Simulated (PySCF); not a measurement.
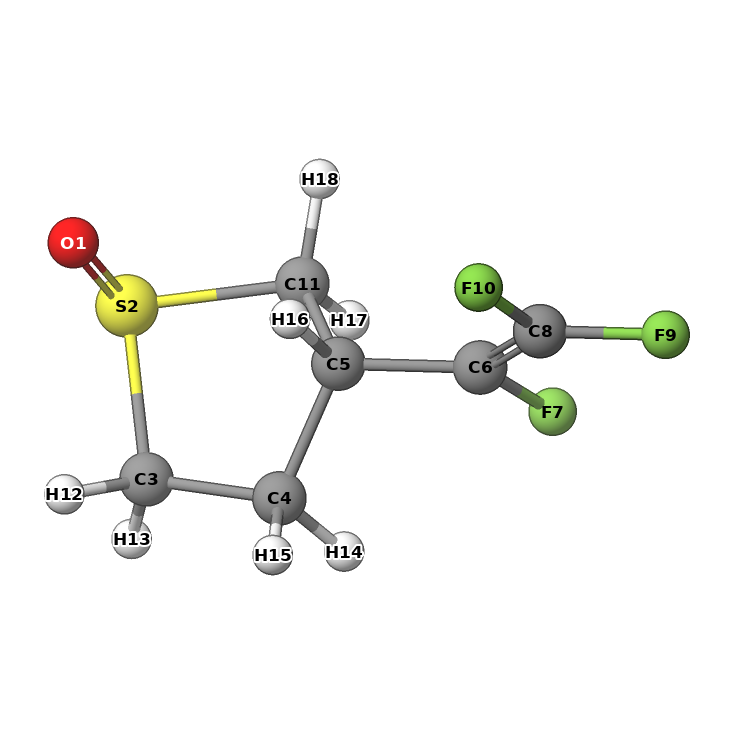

The geometry was computed by an optimisation with PBE0-D3(BJ)/def2-SVP. No frequency run is at hand to confirm it as a minimum. Properties computed with B3LYP/pcJ-1 indirect spin-spin coupling, non-relativistic, gas phase (PySCF 2.14.0). Isotopes: 13C, 19F, 1H, 17O, 33S.

Give the spin–spin coupling constants of these pairs, with the number of bonds between them: C6/F7, C8/F10, C6/F10, F7/C8.

```
   pair  bonds apart  J (Hz)
 C6, F7            1  −300.4
C8, F10            1  −354.2
C6, F10            2    53.2
 F7, C8            2    45.7
```

Density functionals are unreliable for couplings to fluorine, so those rows may be far off.

Run time: the B3LYP/pcJ-1 indirect spin-spin coupling run behind this (18 atoms in its input) took 76 s of wall time on 2 threads of Intel Xeon 6975P-C, with a peak memory of 2 GiB. The host was shared, so the time is rough.
